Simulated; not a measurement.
# Al$_{2}$SbP: molecular dynamics (part 1 of 3)

- system: Al$_{2}$SbP (P-4m2, 16 atoms in the cell)
- method: DFT, PBE, plane waves, PAW, no spin polarisation

The structure was built on a prototype by a generator; it need not be a known phase. The geometry comes from this level: r2SCAN. It belongs to a series of runs on one base structure; here: npt_langevin at 450 K. Figures and captions count atoms from 1; the log counts them from 0 in places.

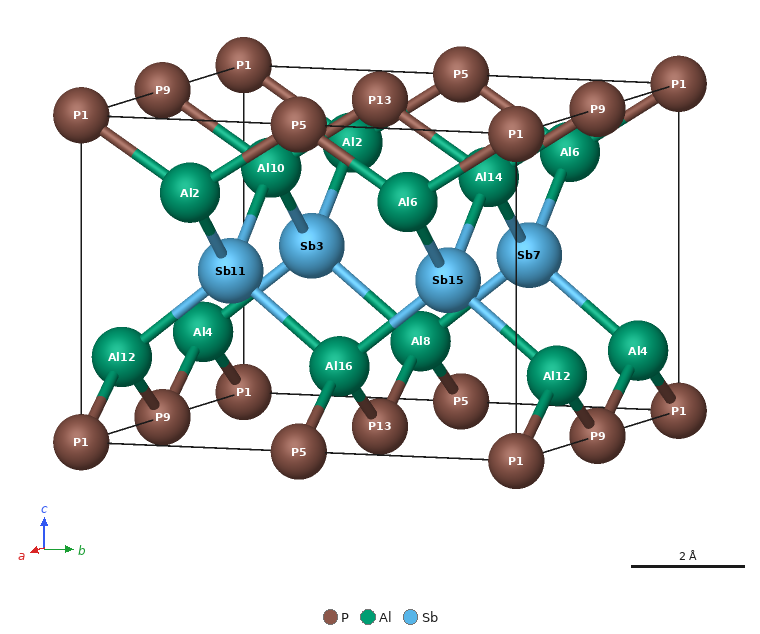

**Figure 1.** The structure as given in the input (ball-and-stick view of the cell of the calculation, seen slightly off an axis; atoms are numbered from 1 in the order of the input). An atom can appear more than once, as a periodic image.

**Input**
```yaml
crystal:
  lattice:
    - [8.2275795575, 0.0, 0.0]
    - [0.0, 8.2275795575, 0.0]
    - [0.0, 0.0, 5.832621801]
  atoms:
    - { symbol: P, position: [0.0, 0.0, 0.0] }
    - { symbol: Al, position: [0.0, 0.25, 0.7775894587] }
    - { symbol: Sb, position: [0.25, 0.25, 0.5] }
    - { symbol: Al, position: [0.25, 0.0, 0.2224105413] }
    - { symbol: P, position: [0.0, 0.5, 0.0] }
    - { symbol: Al, position: [0.0, 0.75, 0.7775894587] }
    - { symbol: Sb, position: [0.25, 0.75, 0.5] }
    - { symbol: Al, position: [0.25, 0.5, 0.2224105413] }
    - { symbol: P, position: [0.5, 0.0, 0.0] }
    - { symbol: Al, position: [0.5, 0.25, 0.7775894587] }
    - { symbol: Sb, position: [0.75, 0.25, 0.5] }
    - { symbol: Al, position: [0.75, 0.0, 0.2224105413] }
    - { symbol: P, position: [0.5, 0.5, 0.0] }
    - { symbol: Al, position: [0.5, 0.75, 0.7775894587] }
    - { symbol: Sb, position: [0.75, 0.75, 0.5] }
    - { symbol: Al, position: [0.75, 0.5, 0.2224105413] }
kpoints:
  mp_grid: { grid: [2, 2, 2] }
hamiltonian:
  xc: pbe
scf:
  occupations: { method: fermi_dirac, width: 0.039 }
md:
  ensemble: npt_langevin
  temperature: 450
  timestep: 2.0
  n_steps: 20
  initial_velocities: maxwell_boltzmann
  seed: 6678
```

Run on 4 threads of Arm Neoverse V1, 112 GiB of memory available, shared host.

Launched with:
```bash
dft run input.yaml --threads 4 --pin off --max-ram 3686MiB --backend cpu --events-out ev --progress --plain --runs-dir out
```

**Log**
```
Warning: md: disabling space-group detection — thermal motion breaks the input geometry's symmetry, so no spatial operation reduces the k-mesh or symmetrises the density; time reversal is kept, so that k and −k are solved as one point where they differ and the mesh holds both, and exact exchange and, on two spinor components, a DFT+U term hold to it where the run has them: on two components no moment then forms, and a state that bears one, which a typed moment (crystal.atoms[].spin; refused beside efield: under a hybrid functional) reaches, can lie lower, under hf by electronvolts; crystal.symmetry.detect: false (a key that needs symmetry detection or time reversal refuses this as the deck is read) with time_reversal: false beside it drops time reversal too
Engine: dft, aarch64-unknown-linux-gnu
Pseudopotentials: kind: paw
Pseudopotential: P, paw, valence charge 5, recommended cutoff 420 eV (normal), P.paw
Pseudopotential: Al, paw, valence charge 3, recommended cutoff 420 eV (normal), Al.paw
Pseudopotential: Sb, paw, valence charge 15, recommended cutoff 420 eV (normal), Sb.paw
Functional definition: PBE
  parameter kappa = 0.804
  parameter beta = 0.06672455060314922
  exchange = pbe_x(kappa = kappa, mu = beta*pi^2/3)
  correlation = pbe_c(beta = beta)
Crystal: 16 atoms, lattice volume = 394.828 Å³
Basis set: ecut = 420 eV (smoothed over ±3.0 %; plane waves to 437.0 eV, density to 1747.9 eV), 8175 PW (Γ), exchange–correlation on 120×120×80 points (8 copies of the dense FFT grid, shifted against one another)
Bands: 68, of which v1, the nominal top of the filled ones, is band 52 counted from 1 (51 counted from 0)
Symmetry: 1 space group operations
k-points: 8
Non-local potential: P, projectors of the file, l = 0: 2, l = 1: 2, l = 2: 2
Non-local potential: Al, projectors of the file, l = 0: 2, l = 1: 2, l = 2: 1
Non-local potential: Sb, projectors of the file, l = 0: 2, l = 1: 2, l = 2: 2, l = 3: 2
PAW form: soft (Blöchl's): semilocal exchange-correlation on the pseudo side does not see the compensation charge
PAW one-centre angular grid: P, 110 points (default); XC on 64 Gauss nodes
PAW one-centre angular grid: Al, 110 points (default); XC on 64 Gauss nodes
PAW one-centre angular grid: Sb, 590 points (default); XC on 64 Gauss nodes
Initial density: superposition of atomic densities (neutral atoms: chi_scale 0, normalization atom), corrected by the library's trained network
Initial wavefunctions: pseudopotential atomic-orbital guess
Functional: x = pbe(κ = 0.804, μ = 0.2195149727645171), c = pbe(β = 0.06672455060314922)
SCF iter   1: F=—  HF=-33265.556489 eV  |F-HF|=—  |Δ(HF+E_count)|=         —  Δρ=1.82e-3  dr2=3.15e-2  ethr=1.77e-3  ⟨swp⟩=8.4  Hψ=2663  notcnv=0  defer=3
preconditioner: auto → Resta (q_TF=auto, 2.184 Å⁻¹)  ε∞=4.7  [insulator: Δε(μ)=0.672 eV  Ē_g=7.778 eV  σ=0.039 eV  W_gap=1.00  n_scr=68 (ndim 8)  ℏωp=15.0 eV  f_vac=0.001  D(μ)=0.00/eV (n_scr^D=0)  ε∞_Penn≈4.7]
SCF iter   2: F=—  HF=-33265.547090 eV  |F-HF|=—  |Δ(HF+E_count)|=   9.40e-3  Δρ=8.82e-4  dr2=4.69e-3  ethr=3.03e-5  ⟨swp⟩=2.1  Hψ=1091  notcnv=0  defer=51
SCF iter   3: F=—  HF=-33265.546700 eV  |F-HF|=—  |Δ(HF+E_count)|=   3.90e-4  Δρ=3.66e-4  dr2=7.21e-4  ethr=4.51e-6  ⟨swp⟩=3.0  Hψ=984  notcnv=0  defer=51
SCF iter   4: F=—  HF=-33265.546797 eV  |F-HF|=—  |Δ(HF+E_count)|=   9.78e-5  Δρ=1.21e-4  dr2=7.12e-5  ethr=6.94e-7  ⟨swp⟩=2.0  Hψ=614  notcnv=0  defer=51
SCF iter   5: F=—  HF=-33265.547055 eV  |F-HF|=—  |Δ(HF+E_count)|=   2.57e-4  Δρ=2.43e-5  dr2=3.49e-6  ethr=6.84e-8  ⟨swp⟩=2.0  Hψ=680  notcnv=0  defer=51
SCF iter   6: F=—  HF=-33265.547012 eV  |F-HF|=—  |Δ(HF+E_count)|=   4.32e-5  Δρ=6.33e-6  dr2=2.10e-7  ethr=3.36e-9  ⟨swp⟩=2.0  Hψ=722  notcnv=0  defer=51
SCF iter   7: F=-33265.547012 eV  HF=-33265.547012 eV  |F-HF|=6.87e-9  |Δ(HF+E_count)|=   2.44e-7  Δρ=1.50e-6  dr2=1.11e-8  ethr=1.54e-11  ⟨swp⟩=4.0  Hψ=2284  notcnv=0
SCF 1 converged in 7 iterations: F = -33265.547012 eV  dr2 = 1.11e-8
  greatest PAW one-centre occupation: 0.995 electrons in one spin orbital (limit 2), on the Sb atom at site 14 (counted from 0), in its partial waves of l = 2
md step     0: t =     0.00 fs  T =   421.9 K  F+E_penalty+E_count = -33265.54701183 eV  E_kin = 0.872505 eV  conserved = -33264.90633918 eV  P_inst = 1.6046 GPa  V = 394.8280 Å³  selection 1  (7 SCF iters)
Crystal: 16 atoms, lattice volume = 394.768 Å³
Initial density: handed on by an earlier stage of this run
Initial wavefunctions: those handed on with the density
iter 1 solved again at ethr=1.72e-6 eV; its pass at ethr=3.10e-3 eV (dr2=1.78e-3 eV) is discarded
SCF iter   1: F=—  HF=-33265.537722 eV  |F-HF|=—  |Δ(HF+E_count)|=         —  Δρ=7.06e-4  dr2=2.47e-3  ethr=1.72e-6  ⟨swp⟩=4.1  Hψ=2856  notcnv=0  defer=2
preconditioner: auto → Resta (q_TF=auto, 2.184 Å⁻¹)  ε∞=4.7  [insulator: Δε(μ)=0.641 eV  Ē_g=7.785 eV  σ=0.039 eV  W_gap=1.00  n_scr=68 (ndim 8)  ℏωp=15.0 eV  f_vac=0.000  D(μ)=0.00/eV (n_scr^D=0)  ε∞_Penn≈4.7]
SCF iter   2: F=—  HF=-33265.537372 eV  |F-HF|=—  |Δ(HF+E_count)|=   3.50e-4  Δρ=3.82e-4  dr2=5.86e-4  ethr=1.72e-6  ⟨swp⟩=2.5  Hψ=781  notcnv=0
SCF iter   3: F=—  HF=-33265.537336 eV  |F-HF|=—  |Δ(HF+E_count)|=   3.55e-5  Δρ=7.00e-5  dr2=2.09e-5  ethr=5.63e-7  ⟨swp⟩=2.0  Hψ=671  notcnv=0
SCF iter   4: F=—  HF=-33265.537556 eV  |F-HF|=—  |Δ(HF+E_count)|=   2.20e-4  Δρ=1.40e-5  dr2=1.14e-6  ethr=2.01e-8  ⟨swp⟩=2.5  Hψ=801  notcnv=0
SCF iter   5: F=—  HF=-33265.537508 eV  |F-HF|=—  |Δ(HF+E_count)|=   4.79e-5  Δρ=4.18e-6  dr2=1.17e-7  ethr=1.10e-9  ⟨swp⟩=2.1  Hψ=979  notcnv=0
SCF iter   6: F=-33265.537509 eV  HF=-33265.537509 eV  |F-HF|=2.05e-9  |Δ(HF+E_count)|=   8.40e-8  Δρ=1.17e-6  dr2=1.26e-8  ethr=1.54e-11  ⟨swp⟩=6.0  Hψ=1963  notcnv=0
SCF 2 converged in 6 iterations: F = -33265.537509 eV  dr2 = 1.26e-8
  greatest PAW one-centre occupation: 0.995 electrons in one spin orbital (limit 2), on the Sb atom at site 10 (counted from 0), in its partial waves of l = 2
md step     1: t =     2.00 fs  T =   442.1 K  F+E_penalty+E_count = -33265.53750855 eV  E_kin = 0.914260 eV  conserved = -33264.90636946 eV  P_inst = 1.6426 GPa  V = 394.7679 Å³  selection 1  (6 SCF iters)
[... from here on the SCF iterations and repeated set-up lines of each step are left out, up to the last step ...]
SCF 3 converged in 6 iterations: F = -33265.513191 eV  dr2 = 1.17e-8
md step     2: t =     4.00 fs  T =   417.4 K  F+E_penalty+E_count = -33265.51319061 eV  E_kin = 0.863323 eV  conserved = -33264.90616140 eV  P_inst = 1.6561 GPa  V = 394.7489 Å³  selection 1  (6 SCF iters)
SCF 4 converged in 6 iterations: F = -33265.477196 eV  dr2 = 1.41e-8
md step     3: t =     6.00 fs  T =   419.7 K  F+E_penalty+E_count = -33265.47719646 eV  E_kin = 0.867939 eV  conserved = -33264.90619764 eV  P_inst = 1.6498 GPa  V = 394.9573 Å³  selection 1  (6 SCF iters)
SCF 5 converged in 6 iterations: F = -33265.433359 eV  dr2 = 1.08e-8
md step     4: t =     8.00 fs  T =   334.7 K  F+E_penalty+E_count = -33265.43335893 eV  E_kin = 0.692165 eV  conserved = -33264.90575401 eV  P_inst = 1.5612 GPa  V = 395.3819 Å³  selection 1  (6 SCF iters)
SCF 6 converged in 5 iterations: F = -33265.387752 eV  dr2 = 2.64e-9
md step     5: t =    10.00 fs  T =   287.8 K  F+E_penalty+E_count = -33265.38775172 eV  E_kin = 0.595170 eV  conserved = -33264.90555784 eV  P_inst = 1.4689 GPa  V = 395.9465 Å³  selection 1  (5 SCF iters)
SCF 7 converged in 5 iterations: F = -33265.341838 eV  dr2 = 3.59e-9
md step     6: t =    12.00 fs  T =   286.8 K  F+E_penalty+E_count = -33265.34183783 eV  E_kin = 0.593165 eV  conserved = -33264.90545449 eV  P_inst = 1.3738 GPa  V = 396.6672 Å³  selection 1  (5 SCF iters)
SCF 8 converged in 5 iterations: F = -33265.297078 eV  dr2 = 2.53e-9
md step     7: t =    14.00 fs  T =   246.9 K  F+E_penalty+E_count = -33265.29707772 eV  E_kin = 0.510573 eV  conserved = -33264.90531906 eV  P_inst = 1.2374 GPa  V = 397.4962 Å³  selection 1  (5 SCF iters)
SCF 9 converged in 5 iterations: F = -33265.252323 eV  dr2 = 2.18e-9
md step     8: t =    16.00 fs  T =   216.4 K  F+E_penalty+E_count = -33265.25232342 eV  E_kin = 0.447551 eV  conserved = -33264.90520920 eV  P_inst = 1.1125 GPa  V = 398.3034 Å³  selection 1  (5 SCF iters)
SCF 10 converged in 4 iterations: F = -33265.209345 eV  dr2 = 1.56e-8
md step     9: t =    18.00 fs  T =   175.3 K  F+E_penalty+E_count = -33265.20934548 eV  E_kin = 0.362641 eV  conserved = -33264.90503849 eV  P_inst = 1.0005 GPa  V = 399.0011 Å³  selection 1  (4 SCF iters)
SCF 11 converged in 6 iterations: F = -33265.173002 eV  dr2 = 5.58e-9
md step    10: t =    20.00 fs  T =   155.5 K  F+E_penalty+E_count = -33265.17300213 eV  E_kin = 0.321504 eV  conserved = -33264.90499649 eV  P_inst = 0.9087 GPa  V = 399.6039 Å³  selection 1  (6 SCF iters)
SCF 12 converged in 4 iterations: F = -33265.144035 eV  dr2 = 1.59e-8
md step    11: t =    22.00 fs  T =   138.1 K  F+E_penalty+E_count = -33265.14403537 eV  E_kin = 0.285702 eV  conserved = -33264.90497866 eV  P_inst = 0.8138 GPa  V = 400.1887 Å³  selection 1  (4 SCF iters)
SCF 13 converged in 5 iterations: F = -33265.118674 eV  dr2 = 2.95e-9
md step    12: t =    24.00 fs  T =   141.2 K  F+E_penalty+E_count = -33265.11867393 eV  E_kin = 0.292113 eV  conserved = -33264.90504934 eV  P_inst = 0.7160 GPa  V = 400.8500 Å³  selection 1  (5 SCF iters)
SCF 14 converged in 5 iterations: F = -33265.094388 eV  dr2 = 3.08e-9
md step    13: t =    26.00 fs  T =   129.9 K  F+E_penalty+E_count = -33265.09438776 eV  E_kin = 0.268621 eV  conserved = -33264.90500876 eV  P_inst = 0.5932 GPa  V = 401.6216 Å³  selection 1  (5 SCF iters)
SCF 15 converged in 5 iterations: F = -33265.076288 eV  dr2 = 2.55e-9
md step    14: t =    28.00 fs  T =   123.7 K  F+E_penalty+E_count = -33265.07628832 eV  E_kin = 0.255790 eV  conserved = -33264.90503394 eV  P_inst = 0.4722 GPa  V = 402.3771 Å³  selection 1  (5 SCF iters)
SCF 16 converged in 5 iterations: F = -33265.062418 eV  dr2 = 4.37e-9
md step    15: t =    30.00 fs  T =   141.9 K  F+E_penalty+E_count = -33265.06241806 eV  E_kin = 0.293473 eV  conserved = -33264.90509975 eV  P_inst = 0.3739 GPa  V = 403.0709 Å³  selection 1  (5 SCF iters)
SCF 17 converged in 5 iterations: F = -33265.053280 eV  dr2 = 1.65e-9
md step    16: t =    32.00 fs  T =   156.1 K  F+E_penalty+E_count = -33265.05328003 eV  E_kin = 0.322843 eV  conserved = -33264.90518329 eV  P_inst = 0.2691 GPa  V = 403.7790 Å³  selection 1  (5 SCF iters)
SCF 18 converged in 5 iterations: F = -33265.055707 eV  dr2 = 6.29e-9
md step    17: t =    34.00 fs  T =   146.1 K  F+E_penalty+E_count = -33265.05570726 eV  E_kin = 0.302170 eV  conserved = -33264.90506057 eV  P_inst = 0.1412 GPa  V = 404.4871 Å³  selection 1  (5 SCF iters)
SCF 19 converged in 5 iterations: F = -33265.065649 eV  dr2 = 1.70e-9
md step    18: t =    36.00 fs  T =   159.9 K  F+E_penalty+E_count = -33265.06564938 eV  E_kin = 0.330730 eV  conserved = -33264.90519726 eV  P_inst = 0.0353 GPa  V = 405.1108 Å³  selection 1  (5 SCF iters)
SCF 20 converged in 8 iterations: F = -33265.076192 eV  dr2 = 7.47e-9
md step    19: t =    38.00 fs  T =   167.1 K  F+E_penalty+E_count = -33265.07619191 eV  E_kin = 0.345515 eV  conserved = -33264.90518226 eV  P_inst = -0.0688 GPa  V = 405.6903 Å³  selection 2  (8 SCF iters)
Crystal: 16 atoms, lattice volume = 406.161 Å³
Basis set: ecut = 420 eV (smoothed over ±3.0 %; plane waves to 437.0 eV, density to 1747.9 eV), 8389 PW (Γ), exchange–correlation on 120×120×90 points (8 copies of the dense FFT grid, shifted against one another)
iter 1 solved again at ethr=6.47e-7 eV; its pass at ethr=3.10e-3 eV (dr2=6.73e-4 eV) is discarded
SCF iter   1: F=—  HF=-33265.088008 eV  |F-HF|=—  |Δ(HF+E_count)|=         —  Δρ=4.29e-4  dr2=1.02e-3  ethr=6.47e-7  ⟨swp⟩=4.4  Hψ=2800  notcnv=0
preconditioner: auto → Resta (q_TF=auto, 2.174 Å⁻¹)  ε∞=4.7  [insulator: Δε(μ)=0.446 eV  Ē_g=7.641 eV  σ=0.039 eV  W_gap=0.99  n_scr=68 (ndim 8)  ℏωp=14.7 eV  f_vac=0.000  D(μ)=0.05/eV (n_scr^D=0)  ε∞_Penn≈4.7]
SCF iter   2: F=—  HF=-33265.087868 eV  |F-HF|=—  |Δ(HF+E_count)|=   1.40e-4  Δρ=2.33e-4  dr2=2.26e-4  ethr=6.47e-7  ⟨swp⟩=2.1  Hψ=641  notcnv=0
SCF iter   3: F=—  HF=-33265.087859 eV  |F-HF|=—  |Δ(HF+E_count)|=   9.10e-6  Δρ=4.46e-5  dr2=8.40e-6  ethr=2.17e-7  ⟨swp⟩=2.0  Hψ=701  notcnv=0
SCF iter   4: F=—  HF=-33265.087815 eV  |F-HF|=—  |Δ(HF+E_count)|=   4.38e-5  Δρ=7.92e-6  dr2=3.86e-7  ethr=8.08e-9  ⟨swp⟩=2.1  Hψ=796  notcnv=0
SCF iter   5: F=—  HF=-33265.087815 eV  |F-HF|=—  |Δ(HF+E_count)|=   2.41e-7  Δρ=2.63e-6  dr2=4.86e-8  ethr=3.71e-10  ⟨swp⟩=2.0  Hψ=962  notcnv=0
SCF iter   6: F=-33265.087815 eV  HF=-33265.087815 eV  |F-HF|=1.30e-9  |Δ(HF+E_count)|=   3.27e-8  Δρ=8.15e-7  dr2=5.85e-9  ethr=1.54e-11  ⟨swp⟩=5.8  Hψ=1832  notcnv=0
SCF 21 converged in 6 iterations: F = -33265.087815 eV  dr2 = 5.85e-9
  greatest PAW one-centre occupation: 0.995 electrons in one spin orbital (limit 2), on the Sb atom at site 6 (counted from 0), in its partial waves of l = 2
md step    20: t =    40.00 fs  T =   211.4 K  F+E_penalty+E_count = -33265.08781521 eV  E_kin = 0.437202 eV  conserved = -33264.90530429 eV  P_inst = -0.1374 GPa  V = 406.1613 Å³  selection 2  (6 SCF iters)
Basis set: ecut = 420 eV, 7875 PW (Γ), exchange–correlation on 120×120×80 points (8 copies of the dense FFT grid, shifted against one another)
Initial wavefunctions: pseudopotential atomic-orbital guess (no wavefunctions were taken with the density)
iter 1 solved again at ethr=1.10e-6 eV; its pass at ethr=3.10e-3 eV (dr2=1.14e-3 eV) is discarded
SCF iter   1: F=—  HF=-33265.087806 eV  |F-HF|=—  |Δ(HF+E_count)|=         —  Δρ=4.79e-6  dr2=8.66e-8  ethr=1.10e-6  ⟨swp⟩=3.8  Hψ=4141  notcnv=0
eigensolver tolerance schedule: the retry pair's looser diagonalisation over-reported the residual by 13209.06 of it (diagonalisation noise at an unbounded share of the residual, at the tolerance the schedule requests for it); recorded, not acted on — ethr = c·dr2/N_el stays at c = 1.0e-1
preconditioner: auto → Resta (q_TF=auto, 2.174 Å⁻¹)  ε∞=4.7  [insulator: Δε(μ)=0.445 eV  Ē_g=7.641 eV  σ=0.039 eV  W_gap=0.99  n_scr=68 (ndim 8)  ℏωp=14.7 eV  f_vac=0.000  D(μ)=0.06/eV (n_scr^D=0)  ε∞_Penn≈4.7]
SCF iter   2: F=—  HF=-33265.087796 eV  |F-HF|=—  |Δ(HF+E_count)|=   9.91e-6  Δρ=2.67e-6  dr2=2.85e-8  ethr=8.32e-11  ⟨swp⟩=4.2  Hψ=1435  notcnv=0
SCF iter   3: F=-33265.087796 eV  HF=-33265.087796 eV  |F-HF|=8.18e-9  |Δ(HF+E_count)|=   4.85e-9  Δρ=1.89e-6  dr2=1.16e-8  ethr=1.54e-11  ⟨swp⟩=4.9  Hψ=1693  notcnv=0
SCF 22 converged in 3 iterations: F = -33265.087796 eV  dr2 = 1.16e-8
```

Run time: the PBE dynamics run behind this (16 atoms in its input) needed 65 s of wall time on 4 threads of Arm Neoverse V1. The machine was shared, and the program was a development build.
